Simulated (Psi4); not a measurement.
# B3LYP/6-31G(d) (spherical functions) run of C3H4F2 (SMILES F/C=C\CF)

What is the energy change on altering one bond length of C3H4F2 at B3LYP/6-31G* (spherical functions)? The job is set up through a Python script.

Program for the calculation: Psi4 1.11.

1 further run of the same task is left out (set aside as unsound or not needed).

## 1. Starting point

The species is C3H4F2 (9 atoms), meant as a singlet with charge 0. SMILES: `F/C=C\CF`. The coordinates come from a PBE0-D4/def2-TZVP relaxation. This is one conformer, not always the lowest.

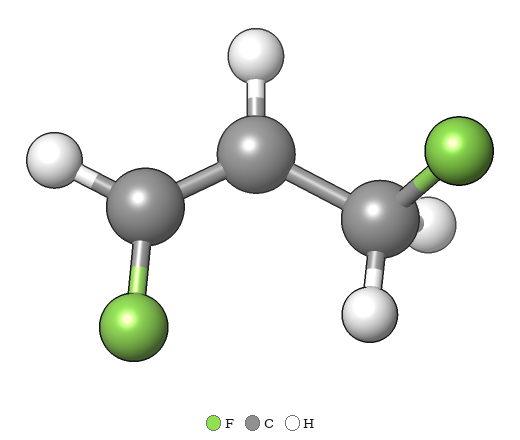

The structure, seen from a chosen angle (fluorine green, carbon grey, hydrogen white).

## 2. Energy and gradient at B3LYP/6-31G(d) (spherical functions)

The input, calc.py:

```python
import psi4

psi4.set_memory('2200 MB')
psi4.set_num_threads(1)
psi4.set_output_file('psi4.out', False)

molecule = psi4.geometry("""
0 1
F     -1.771300     0.696200    -0.764200
C     -0.756800    -0.083800    -1.148800
C      0.269900    -0.355400    -0.364300
C      0.439500     0.155200     1.019400
F      1.656600     0.811400     1.133700
H     -0.888900    -0.458700    -2.156900
H      1.042400    -1.001300    -0.765600
H      0.449800    -0.666700     1.742700
H     -0.352600     0.856800     1.286900
units angstrom
symmetry c1
no_reorient
no_com
""")

psi4.set_options({
    'puream': True,
    'e_convergence': 1e-09,
    'd_convergence': 1e-08,
    'scf_type': 'pk',
    'dft_radial_points': 99,
    'dft_spherical_points': 590,
})

result = psi4.gradient("b3lyp/6-31G*")
print('gradient / Eh bohr^-1')
print(result.np.round(6))
```

Started as:

```sh
$ python calc.py
```

psi4.out:

```text
Psi4 1.11 release

gradient() will perform analytic gradient computation.

   => Loading Basis Set <=

    Name: 6-31G*
    Role: ORBITAL
    Keyword: BASIS

         ---------------------------------------------------------
                                   SCF
                              RKS Reference
                        1 Threads,   2098 MiB Core
         ---------------------------------------------------------

  ==> Geometry <==

    Molecular point group: c1
    Full point group: C1

    Geometry (in Angstrom), charge = 0, multiplicity = 1:

       Center              X                  Y                   Z               Mass
    ------------   -----------------  -----------------  -----------------  -----------------
         F           -1.771300000000     0.696200000000    -0.764200000000    18.998403162730
         C           -0.756800000000    -0.083800000000    -1.148800000000    12.000000000000
         C            0.269900000000    -0.355400000000    -0.364300000000    12.000000000000
         C            0.439500000000     0.155200000000     1.019400000000    12.000000000000
         F            1.656600000000     0.811400000000     1.133700000000    18.998403162730
         H           -0.888900000000    -0.458700000000    -2.156900000000     1.007825032230
         H            1.042400000000    -1.001300000000    -0.765600000000     1.007825032230
         H            0.449800000000    -0.666700000000     1.742700000000     1.007825032230
         H           -0.352600000000     0.856800000000     1.286900000000     1.007825032230

  Running in c1 symmetry.

  Rotational constants: A =      0.38319  B =      0.08751  C =      0.07866 [cm^-1]
  Rotational constants: A =  11487.72226  B =   2623.34053  C =   2358.30591 [MHz]
  Nuclear repulsion =  168.442552110584870

  Charge       = 0
  Multiplicity = 1
  Electrons    = 40
  Nalpha       = 20
  Nbeta        = 20

  ==> Algorithm <==

  SCF Algorithm Type is PK.
  DIIS enabled.
  MOM disabled.
  Fractional occupation disabled.
  Guess Type is SAD.
  Energy threshold   = 1.00e-09
  Density threshold  = 1.00e-08
  Integral threshold = 1.00e-12

  ==> Primary Basis <==

  Basis Set: 6-31G*
    Blend: 6-31G*
    Number of shells: 38
    Number of basis functions: 78
    Number of Cartesian functions: 83
    Spherical Harmonics?: true
    Max angular momentum: 2

  ==> DFT Potential <==

   => LibXC <=

    Version 7.1.2

   => Composite Functional: B3LYP <=

    B3LYP Hyb-GGA Exchange-Correlation Functional

    Deriv               =              1
    GGA                 =           TRUE
    Meta                =          FALSE

    Exchange Hybrid     =           TRUE
    MP2 Hybrid          =          FALSE

   => Exchange Functionals <=

    0.0800   Slater exchange
    0.7200         Becke 88

   => Exact (HF) Exchange <=

    0.2000               HF

   => Correlation Functionals <=

    0.1900   Vosko, Wilk & Nusair (VWN5_RPA)
    0.8100   Lee, Yang & Parr

   => LibXC Density Thresholds  <==

    XC_HYB_GGA_XC_B3LYP:  1.00E-15

   => Molecular Quadrature <=

    Radial Scheme          =       TREUTLER
    Pruning Scheme         =           NONE
    Nuclear Scheme         =       TREUTLER

    Blocking Scheme        =         OCTREE
    BS radius alpha        =              1
    Pruning alpha          =              1
    Radial Points          =             99
    Spherical Points       =            590
    Total Points           =         494918
    Total Blocks           =           3574
    Max Points             =            256
    Max Functions          =             76
    Weights Tolerance      =       1.00E-15

  ==> Integral Setup <==

  Using in-core PK algorithm.
   Calculation information:
      Number of atoms:                   9
      Number of AO shells:              38
      Number of primitives:             91
      Number of atomic orbitals:        83
      Number of basis functions:        78

      Integral cutoff                 1.00e-12
      Number of threads:                 1

  Performing in-core PK
  Using 9495642 doubles for integral storage.
  We computed 250358 shell quartets total.
  Whereas there are 274911 unique shell quartets.

  ==> DiskJK: Disk-Based J/K Matrices <==

    J tasked:                  Yes
    K tasked:                  Yes
    wK tasked:                  No
    Memory [MiB]:              635
    Schwarz Cutoff:          1E-12

  Cached 100.0% of DFT collocation blocks in 0.916 [GiB].

  Minimum eigenvalue in the overlap matrix is 3.6093697180E-03.
  Reciprocal condition number of the overlap matrix is 7.6521712999E-04.
    Using symmetric orthogonalization.

  ==> Pre-Iterations <==

  SCF Guess: Superposition of Atomic Densities via on-the-fly atomic UHF (no occupation information).

   -------------------------
    Irrep   Nso     Nmo
   -------------------------
     A         78      78
   -------------------------
    Total      78      78
   -------------------------

  ==> Iterations <==

                        Total Energy        Delta E     RMS |[F,P]|

   @RKS iter SAD:  -315.84884299324199   -3.15849e+02   0.00000e+00
   @RKS iter   1:  -316.18519232223815   -3.36349e-01   7.41819e-03 ADIIS/DIIS
   @RKS iter   2:  -316.14152292480253    4.36694e-02   8.06559e-03 ADIIS/DIIS
   @RKS iter   3:  -316.34315963447762   -2.01637e-01   2.10734e-03 ADIIS/DIIS
   @RKS iter   4:  -316.35626859916124   -1.31090e-02   4.01804e-04 ADIIS/DIIS
   @RKS iter   5:  -316.35670180084526   -4.33202e-04   6.39401e-05 DIIS
   @RKS iter   6:  -316.35670774974193   -5.94890e-06   3.88074e-05 DIIS
   @RKS iter   7:  -316.35671093686580   -3.18712e-06   4.42563e-06 DIIS
   @RKS iter   8:  -316.35671098957624   -5.27104e-08   1.36729e-06 DIIS
   @RKS iter   9:  -316.35671099386485   -4.28861e-09   4.40637e-07 DIIS
   @RKS iter  10:  -316.35671099433489   -4.70038e-10   1.19387e-07 DIIS
   @RKS iter  11:  -316.35671099436388   -2.89901e-11   3.58969e-08 DIIS
   @RKS iter  12:  -316.35671099436701   -3.12639e-12   5.89060e-09 DIIS
  Energy and wave function converged.

  ==> Post-Iterations <==

   Electrons on quadrature grid:
      Ntotal   =   40.0000000264 ; deviation = 2.637e-08

    Orbital Energies [Eh]
    ---------------------

    Doubly Occupied:

       1A    -24.709196     2A    -24.659960     3A    -10.272094
       4A    -10.256185     5A    -10.190085     6A     -1.229463
       7A     -1.174261     8A     -0.801965     9A     -0.694373
      10A     -0.594370    11A     -0.538723    12A     -0.509998
      13A     -0.485215    14A     -0.464942    15A     -0.460460
      16A     -0.423203    17A     -0.384690    18A     -0.335156
      19A     -0.333547    20A     -0.265707

    Virtual:

      21A      0.007821    22A      0.101769    23A      0.116787
      24A      0.150515    25A      0.161183    26A      0.172090
      27A      0.187535    28A      0.302148    29A      0.392867
      30A      0.498876    31A      0.507443    32A      0.536143
      33A      0.565259    34A      0.585666    35A      0.618985
      36A      0.651778    37A      0.730144    38A      0.770285
      39A      0.837294    40A      0.855990    41A      0.878534
      42A      0.892867    43A      1.055624    44A      1.070477
      45A      1.158180    46A      1.203069    47A      1.265570
      48A      1.281217    49A      1.284499    50A      1.377093
      51A      1.398056    52A      1.410695    53A      1.467443
      54A      1.521011    55A      1.609726    56A      1.729922
      57A      1.789463    58A      1.813367    59A      1.841915
      60A      1.856373    61A      1.888901    62A      1.932959
      63A      1.969450    64A      2.018865    65A      2.073666
      66A      2.116998    67A      2.151424    68A      2.199936
      69A      2.287228    70A      2.361088    71A      2.412733
      72A      2.462756    73A      2.561004    74A      2.642628
      75A      2.794473    76A      2.915604    77A      3.014253
      78A      3.142457

    Final Occupation by Irrep:
              A
    DOCC [    20 ]
    NA   [    20 ]
    NB   [    20 ]

  @RKS Final Energy:  -316.35671099436701

   => Energetics <=

    Nuclear Repulsion Energy =            168.4425521105848702
    One-Electron Energy =                -769.5398035395678562
    Two-Electron Energy =                 316.0694666451237822
    DFT Exchange-Correlation Energy =     -31.3289262105077988
    Empirical Dispersion Energy =           0.0000000000000000
    VV10 Nonlocal Energy =                  0.0000000000000000
    Total Energy =                       -316.3567109943670062

Computation Completed

Properties will be evaluated at   0.000000,   0.000000,   0.000000 [a0]

Properties computed using the SCF density matrix

 Multipole Moments:

 ------------------------------------------------------------------------------------
     Multipole            Electronic (a.u.)      Nuclear  (a.u.)        Total (a.u.)
 ------------------------------------------------------------------------------------

 L = 1.  Multiply by 2.5417464519 to convert [e a0] to [Debye]
 Dipole X            :          1.7491144           -2.0144480           -0.2653337
 Dipole Y            :        -20.6176354           20.0207034           -0.5969320
 Dipole Z            :         -1.1820888            0.8889272           -0.2931617
 Magnitude           :                                                    0.7160122

 ------------------------------------------------------------------------------------

	total time  =         11 seconds =       0.18 minutes

         ------------------------------------------------------------
                                   SCF GRAD
         ------------------------------------------------------------

  ==> Geometry <==

    Molecular point group: c1
    Full point group: C1

    Geometry (in Angstrom), charge = 0, multiplicity = 1:

       Center              X                  Y                   Z               Mass
    ------------   -----------------  -----------------  -----------------  -----------------
         F           -1.771300000000     0.696200000000    -0.764200000000    18.998403162730
         C           -0.756800000000    -0.083800000000    -1.148800000000    12.000000000000
         C            0.269900000000    -0.355400000000    -0.364300000000    12.000000000000
         C            0.439500000000     0.155200000000     1.019400000000    12.000000000000
         F            1.656600000000     0.811400000000     1.133700000000    18.998403162730
         H           -0.888900000000    -0.458700000000    -2.156900000000     1.007825032230
         H            1.042400000000    -1.001300000000    -0.765600000000     1.007825032230
         H            0.449800000000    -0.666700000000     1.742700000000     1.007825032230
         H           -0.352600000000     0.856800000000     1.286900000000     1.007825032230

  Nuclear repulsion =  168.442552110584870

  ==> Basis Set <==

  Basis Set: 6-31G*
    Blend: 6-31G*
    Number of shells: 38
    Number of basis functions: 78
    Number of Cartesian functions: 83
    Spherical Harmonics?: true
    Max angular momentum: 2

  ==> DirectJKGrad: Integral-Direct SCF Gradients <==

    Gradient:                    1
    J tasked:                  Yes
    K tasked:                  Yes
    wK tasked:                  No
    Integrals threads:           1
    Schwarz Cutoff:          1E-12

  ==> DFT Potential <==

   => LibXC <=

    Version 7.1.2

   => Composite Functional: B3LYP <=

    B3LYP Hyb-GGA Exchange-Correlation Functional

    Deriv               =              1
    GGA                 =           TRUE
    Meta                =          FALSE

    Exchange Hybrid     =           TRUE
    MP2 Hybrid          =          FALSE

   => Exchange Functionals <=

    0.0800   Slater exchange
    0.7200         Becke 88

   => Exact (HF) Exchange <=

    0.2000               HF

   => Correlation Functionals <=

    0.1900   Vosko, Wilk & Nusair (VWN5_RPA)
    0.8100   Lee, Yang & Parr

   => LibXC Density Thresholds  <==

    XC_HYB_GGA_XC_B3LYP:  1.00E-15

   => Molecular Quadrature <=

    Radial Scheme          =       TREUTLER
    Pruning Scheme         =           NONE
    Nuclear Scheme         =       TREUTLER

    Blocking Scheme        =         OCTREE
    BS radius alpha        =              1
    Pruning alpha          =              1
    Radial Points          =             99
    Spherical Points       =            590
    Total Points           =         494918
    Total Blocks           =           3574
    Max Points             =            256
    Max Functions          =             76
    Weights Tolerance      =       1.00E-15

  -Total Gradient:
     Atom            X                  Y                   Z
    ------   -----------------  -----------------  -----------------
       1        0.008128377613    -0.005866957767    -0.002682832207
       2        0.001099663235     0.002289092532     0.006947813804
       3       -0.005718254756     0.004438530835     0.000471008977
       4        0.001123116640    -0.000709698975    -0.003681643148
       5       -0.006798852750    -0.003247341724    -0.000645060580
       6        0.000166164553     0.000618201459     0.001735353086
       7       -0.001860114329     0.000973427209    -0.000152763745
       8        0.001228420579     0.001678028490    -0.001658966151
       9        0.002615132854    -0.000175068088    -0.000327508131

	total time  =          2 seconds =       0.03 minutes
```

On the terminal:

```text
gradient / Eh bohr^-1
[[ 0.008128 -0.005867 -0.002683]
 [ 0.0011    0.002289  0.006948]
 [-0.005718  0.004439  0.000471]
 [ 0.001123 -0.00071  -0.003682]
 [-0.006799 -0.003247 -0.000645]
 [ 0.000166  0.000618  0.001735]
 [-0.00186   0.000973 -0.000153]
 [ 0.001228  0.001678 -0.001659]
 [ 0.002615 -0.000175 -0.000328]]
```

Wall time 15 s (1 thread of Intel Xeon 6975P-C (Granite Rapids), shared host); peak memory 1.2 GiB.

(Part 1 of 2 ends here.)
